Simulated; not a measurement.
# Sr2YIrO6 (Fm-3m): from the first guess to the electronic structure, part 3 of 4

What volume does Sr2YIrO6 (Fm-3m) take, and is it a metal or an insulator at this level? The pressure is brought towards zero step by step, and the electronic structure follows.

DFT PBE+U (U_eff = 2 eV on Ir 5d), scalar-relativistic, plane waves, PAW.

## Step 5: Stepping to 14.284 Å³/atom, atoms relaxed (PBE+U, 4×4×4 mesh)

The input, input.yaml:

```yaml
crystal:
  lattice:
    - [0.0, 4.1489383511, 4.1489383511]
    - [4.1489383511, 0.0, 4.1489383511]
    - [4.1489383511, 4.1489383511, 0.0]
  atoms:
    - { symbol: Sr, position: [0.75, 0.75, 0.75] }
    - { symbol: Sr, position: [0.25, 0.25, 0.25] }
    - { symbol: "Y", position: [0.0, 0.0, 0.0] }
    - { symbol: Ir, position: [0.5, 0.5, 0.5], spin: 0.88 }
    - { symbol: O, position: [0.7371562753, 0.7371562753, 0.2628437247] }
    - { symbol: O, position: [0.2628437247, 0.2628437247, 0.7371562753] }
    - { symbol: O, position: [0.7371562753, 0.2628437247, 0.2628437247] }
    - { symbol: O, position: [0.7371562753, 0.2628437247, 0.7371562753] }
    - { symbol: O, position: [0.2628437247, 0.7371562753, 0.7371562753] }
    - { symbol: O, position: [0.2628437247, 0.7371562753, 0.2628437247] }
basis:
  ecutwfc: 420
  ecutrho_ratio: 4
kpoints:
  mp_grid: { grid: [4, 4, 4] }
hamiltonian:
  xc: pbe
  hubbard:
    sites:
      - { species: Ir, l: d, u_eff: 2.0, starting_ns: start.occupation_matrices }
    ns_hold: { iters: 6 }
scf:
  occupations: { method: gaussian, width: 0.05 }
  lower_state_search: "off"
output:
  forces: true
  stress: true
  eigenvalues: true
  populations: true
magnetization:
  spin_polarized: true
relax:
  f_tol: 0.04
  max_steps: 40
```

The open shells start from the occupation matrices of the run at the neighbouring geometry (file start.occupation_matrices).

Started as:

```console
dft run input.yaml --threads 4 --pin off --max-ram 10240MiB --backend cpu --events-out ev --progress --plain --runs-dir out
```

The program printed (excerpt; [...] marks lines left out):

```text
Warning: output.stress: scf.convergence.dr2_threshold = 1e-7 eV (the SCF's general default) is looser than the 1e-9 eV advised for a printed stress (1e-10 eV for each atom of the cell: 10). What an SCF threshold leaves in a stress goes as its square root, and in the free energy as the [...]
Warning: RAYON_NUM_THREADS=4 ignored (pool sized by the plan → 4); use --threads N
[...]
    - { symbol: O, position: [0.26362302848826946, 0.7363769715117305, 0.7363769715117305] }
    - { symbol: O, position: [0.2636230284882696, 0.7363769715117304, 0.2636230284882696] }
--- Löwdin populations: 10 sites ---
  site symbol       q [e]    m [muB]
     0     Sr      8.2605     0.0045
     1     Sr      8.2605     0.0045
     2      Y     10.3003    -0.0309
     3     Ir     15.3604     1.0631
     4      O      6.8556     0.1556
     5      O      6.8556     0.1556
     6      O      6.8556     0.1556
     7      O      6.8556     0.1556
     8      O      6.8556     0.1556
     9      O      6.8556     0.1556
  spilling = 0.008151 (of n_electrons = 84.000000)
```

Run time: 4 s. Hardware: 4 threads of AMD EPYC 9R45 (Zen 5), shared host; peak memory 0.66 GiB.

How the relaxation went:

```
step  energy from step 1 (meV/atom)  largest force component (eV/Å)
   1                            0.0                           0.218
   2                           -0.4                           0.020
   3                           -0.4                           0.020
```

Step 1 is the start.

This gives: volume 14.284 Å³/atom, pressure -0.09 GPa, a metal on this mesh, moments in the atoms' spheres Ir 0.81; O 0.12 μB.

## Step 6: The same volume on a finer mesh, atoms relaxed

The input, input.yaml:

```yaml
crystal:
  lattice:
    - [0.0, 4.1489383511, 4.1489383511]
    - [4.1489383511, 0.0, 4.1489383511]
    - [4.1489383511, 4.1489383511, 0.0]
  atoms:
    - { symbol: Sr, position: [0.75, 0.75, 0.75] }
    - { symbol: Sr, position: [0.25, 0.25, 0.25] }
    - { symbol: "Y", position: [0.0, 0.0, 0.0] }
    - { symbol: Ir, position: [0.5, 0.5, 0.5], spin: 0.89 }
    - { symbol: O, position: [0.7363769715, 0.7363769715, 0.2636230285] }
    - { symbol: O, position: [0.2636230285, 0.2636230285, 0.7363769715] }
    - { symbol: O, position: [0.7363769715, 0.2636230285, 0.2636230285] }
    - { symbol: O, position: [0.7363769715, 0.2636230285, 0.7363769715] }
    - { symbol: O, position: [0.2636230285, 0.7363769715, 0.7363769715] }
    - { symbol: O, position: [0.2636230285, 0.7363769715, 0.2636230285] }
basis:
  ecutwfc: 420
  ecutrho_ratio: 4
kpoints:
  mp_grid: { grid: [6, 6, 6] }
hamiltonian:
  xc: pbe
  hubbard: { sites: [{ species: Ir, l: d, u_eff: 2.0 }] }
scf:
  occupations: { method: gaussian, width: 0.05 }
  lower_state_search: "off"
output:
  forces: true
  stress: true
  eigenvalues: true
  populations: true
magnetization:
  spin_polarized: true
relax:
  f_tol: 0.01
  max_steps: 40
checkpoint:
  read: start.run
  write: ck
  compress: false
  write_wavefunctions: false
  write_every: 100000
```

It reads its starting density from start.run, saved by an earlier run on this cell.

Started as:

```console
dft run input.yaml --threads 4 --pin off --max-ram 10240MiB --backend cpu --events-out ev --progress --plain --runs-dir out
```

The program printed (excerpt; [...] marks lines left out):

```text
Warning: output.stress: scf.convergence.dr2_threshold = 1e-7 eV (the SCF's general default) is looser than the 1e-9 eV advised for a printed stress (1e-10 eV for each atom of the cell: 10). What an SCF threshold leaves in a stress goes as its square root, and in the free energy as the [...]
Warning: checkpoint.read: spin seed differs: saved 4a4103cf55f2…, current dad9a3e696a4…; the loaded state replaces the seed-built initial guess (but the starting_ns of a DFT+U solve that opens without the state's occupation matrices), so the run may converge into the producing seed's [...]
Warning: RAYON_NUM_THREADS=4 ignored (pool sized by the plan → 4); use --threads N
[...]
    - { symbol: O, position: [0.7364140437942948, 0.26358595620570524, 0.26358595620570524] }
    - { symbol: O, position: [0.7364140437942949, 0.26358595620570513, 0.7364140437942948] }
    - { symbol: O, position: [0.26358595620570513, 0.7364140437942949, 0.7364140437942948] }
    - { symbol: O, position: [0.26358595620570524, 0.7364140437942948, 0.26358595620570524] }
--- Löwdin populations: 10 sites ---
  site symbol       q [e]    m [muB]
     0     Sr      8.2607     0.0045
     1     Sr      8.2607     0.0045
     2      Y     10.3008    -0.0302
     3     Ir     15.3599     1.0654
     4      O      6.8556     0.1549
     5      O      6.8556     0.1549
     6      O      6.8556     0.1549
     7      O      6.8556     0.1549
     8      O      6.8556     0.1549
     9      O      6.8556     0.1549
  spilling = 0.008145 (of n_electrons = 84.000000)
```

Wall time 4.2 s (4 threads of AMD EPYC 9R45 (Zen 5), shared host); peak memory 0.76 GiB.

Relaxation path:

```
step  energy from step 1 (meV/atom)  largest force component (eV/Å)
   1                            0.0                           0.010
   2                            0.0                           0.001
```

Step 1 is the start.

Result: volume 14.284 Å³/atom, pressure -0.11 GPa, no gap, moments in the atoms' spheres Ir 0.81; O 0.12 μB.

## Step 7: Stepping to 14.227 Å³/atom, atoms relaxed

The input, input.yaml:

```yaml
crystal:
  lattice:
    - [0.0, 4.143399041, 4.143399041]
    - [4.143399041, 0.0, 4.143399041]
    - [4.143399041, 4.143399041, 0.0]
  atoms:
    - { symbol: Sr, position: [0.75, 0.75, 0.75] }
    - { symbol: Sr, position: [0.25, 0.25, 0.25] }
    - { symbol: "Y", position: [0.0, 0.0, 0.0] }
    - { symbol: Ir, position: [0.5, 0.5, 0.5], spin: 0.89 }
    - { symbol: O, position: [0.7364140438, 0.7364140438, 0.2635859562] }
    - { symbol: O, position: [0.2635859562, 0.2635859562, 0.7364140438] }
    - { symbol: O, position: [0.7364140438, 0.2635859562, 0.2635859562] }
    - { symbol: O, position: [0.7364140438, 0.2635859562, 0.7364140438] }
    - { symbol: O, position: [0.2635859562, 0.7364140438, 0.7364140438] }
    - { symbol: O, position: [0.2635859562, 0.7364140438, 0.2635859562] }
basis:
  ecutwfc: 420
  ecutrho_ratio: 4
kpoints:
  mp_grid: { grid: [6, 6, 6] }
hamiltonian:
  xc: pbe
  hubbard:
    sites:
      - { species: Ir, l: d, u_eff: 2.0, starting_ns: start.occupation_matrices }
    ns_hold: { iters: 6 }
scf:
  occupations: { method: gaussian, width: 0.05 }
  lower_state_search: "off"
output:
  forces: true
  stress: true
  eigenvalues: true
  populations: true
magnetization:
  spin_polarized: true
relax:
  f_tol: 0.01
  max_steps: 40
```

The open shells start from the occupation matrices of the run at the neighbouring geometry (file start.occupation_matrices).

Started as:

```console
dft run input.yaml --threads 4 --pin off --max-ram 10240MiB --backend cpu --events-out ev --progress --plain --runs-dir out
```

The program printed (excerpt; [...] marks lines left out):

```text
Warning: output.stress: scf.convergence.dr2_threshold = 1e-7 eV (the SCF's general default) is looser than the 1e-9 eV advised for a printed stress (1e-10 eV for each atom of the cell: 10). What an SCF threshold leaves in a stress goes as its square root, and in the free energy as the [...]
Warning: RAYON_NUM_THREADS=4 ignored (pool sized by the plan → 4); use --threads N
[...]
    - { symbol: O, position: [0.2635160033909878, 0.7364839966090122, 0.7364839966090122] }
    - { symbol: O, position: [0.2635160033909878, 0.7364839966090122, 0.2635160033909878] }
--- Löwdin populations: 10 sites ---
  site symbol       q [e]    m [muB]
     0     Sr      8.2601     0.0046
     1     Sr      8.2601     0.0046
     2      Y     10.3055    -0.0300
     3     Ir     15.3587     1.0658
     4      O      6.8552     0.1548
     5      O      6.8552     0.1548
     6      O      6.8552     0.1548
     7      O      6.8552     0.1548
     8      O      6.8552     0.1548
     9      O      6.8552     0.1548
  spilling = 0.008150 (of n_electrons = 84.000000)
```

Run time: 5.6 s. Hardware: 4 threads of AMD EPYC 9R45 (Zen 5), shared host; peak memory 0.77 GiB.

The steps of the relaxation:

```
step  energy from step 1 (meV/atom)  largest force component (eV/Å)
   1                            0.0                           0.020
   2                            0.0                           0.002
```

Step 1 is the start.

Read off: volume 14.227 Å³/atom, pressure 0.46 GPa, a metal on this mesh, moments in the atoms' spheres Ir 0.81; O 0.12 μB.

## Step 8: Volume 14.273 Å³/atom, atoms relaxed

The input, input.yaml:

```yaml
crystal:
  lattice:
    - [0.0, 4.1478731482, 4.1478731482]
    - [4.1478731482, 0.0, 4.1478731482]
    - [4.1478731482, 4.1478731482, 0.0]
  atoms:
    - { symbol: Sr, position: [0.75, 0.75, 0.75] }
    - { symbol: Sr, position: [0.25, 0.25, 0.25] }
    - { symbol: "Y", position: [0.0, 0.0, 0.0] }
    - { symbol: Ir, position: [0.5, 0.5, 0.5], spin: 0.89 }
    - { symbol: O, position: [0.7364839966, 0.7364839966, 0.2635160034] }
    - { symbol: O, position: [0.2635160034, 0.2635160034, 0.7364839966] }
    - { symbol: O, position: [0.7364839966, 0.2635160034, 0.2635160034] }
    - { symbol: O, position: [0.7364839966, 0.2635160034, 0.7364839966] }
    - { symbol: O, position: [0.2635160034, 0.7364839966, 0.7364839966] }
    - { symbol: O, position: [0.2635160034, 0.7364839966, 0.2635160034] }
basis:
  ecutwfc: 420
  ecutrho_ratio: 4
kpoints:
  mp_grid: { grid: [6, 6, 6] }
hamiltonian:
  xc: pbe
  hubbard:
    sites:
      - { species: Ir, l: d, u_eff: 2.0, starting_ns: start.occupation_matrices }
    ns_hold: { iters: 6 }
scf:
  occupations: { method: gaussian, width: 0.05 }
  lower_state_search: "off"
output:
  forces: true
  stress: true
  eigenvalues: true
  populations: true
magnetization:
  spin_polarized: true
relax:
  f_tol: 0.01
  max_steps: 40
```

start.occupation_matrices holds the open shells' occupation matrices from the neighbouring geometry.

Started as:

```console
dft run input.yaml --threads 4 --pin off --max-ram 10240MiB --backend cpu --events-out ev --progress --plain --runs-dir out
```

The program printed (excerpt; [...] marks lines left out):

```text
Warning: output.stress: scf.convergence.dr2_threshold = 1e-7 eV (the SCF's general default) is looser than the 1e-9 eV advised for a printed stress (1e-10 eV for each atom of the cell: 10). What an SCF threshold leaves in a stress goes as its square root, and in the free energy as the [...]
Warning: RAYON_NUM_THREADS=4 ignored (pool sized by the plan → 4); use --threads N
[...]
    - { symbol: O, position: [0.26358167659767584, 0.7364183234023242, 0.736418323402324] }
    - { symbol: O, position: [0.26358167659767584, 0.7364183234023242, 0.26358167659767584] }
--- Löwdin populations: 10 sites ---
  site symbol       q [e]    m [muB]
     0     Sr      8.2606     0.0045
     1     Sr      8.2606     0.0045
     2      Y     10.3016    -0.0301
     3     Ir     15.3596     1.0655
     4      O      6.8555     0.1549
     5      O      6.8555     0.1549
     6      O      6.8555     0.1549
     7      O      6.8555     0.1549
     8      O      6.8555     0.1549
     9      O      6.8555     0.1549
  spilling = 0.008146 (of n_electrons = 84.000000)
```

Run time: 5 s. Hardware: 4 threads of AMD EPYC 9R45 (Zen 5), shared host; peak memory 0.76 GiB.

How the relaxation went:

```
step  energy from step 1 (meV/atom)  largest force component (eV/Å)
   1                            0.0                           0.019
   2                            0.0                           0.002
```

Step 1 is the start.

Read off: volume 14.273 Å³/atom, pressure 0.00 GPa, metallic, moments in the atoms' spheres Ir 0.81; O 0.12 μB.

## Step 9: The way to zero pressure

```
step  level   mesh  relaxed  volume (Å³/atom)  pressure (GPa)
   2  PBE+U  3×3×3  nothing            13.670            7.36
   3  PBE+U  4×4×4  nothing            13.670            7.30
   4  PBE+U  4×4×4    atoms            13.670            6.73
   5  PBE+U  4×4×4    atoms            14.284           -0.09
   6  PBE+U  6×6×6    atoms            14.284           -0.11
   7  PBE+U  6×6×6    atoms            14.227            0.46
   8  PBE+U  6×6×6    atoms            14.273            0.00
```

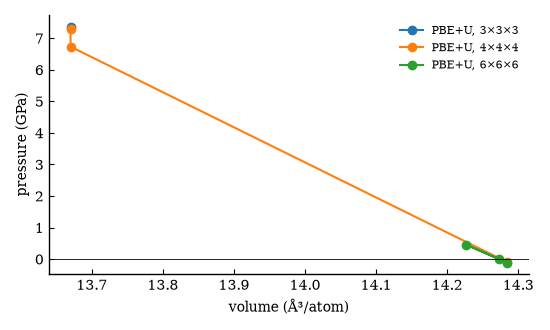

Pressure against volume, run by run.

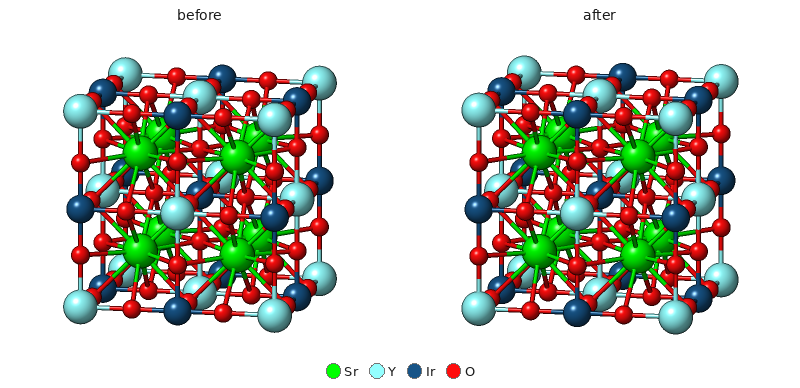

The structure before (left) and after (right), at one scale. Drawn in the start's conventional cell.

How the cell compares, before and after:

| cell as typed | before | after | change |
| --- | --- | --- | --- |
| a (Å) | 5.782 | 5.866 | +1.4 % |
| b (Å) | 5.782 | 5.866 | +1.4 % |
| c (Å) | 5.782 | 5.866 | +1.4 % |
| volume (Å³/atom) | 13.670 | 14.273 | +4.4 % |
| shortest distance (Å) | 1.926 | 1.961 | +1.8 % |
| space group | Fm-3m | Fm-3m | same |

(Part 3 of 4 ends here.)
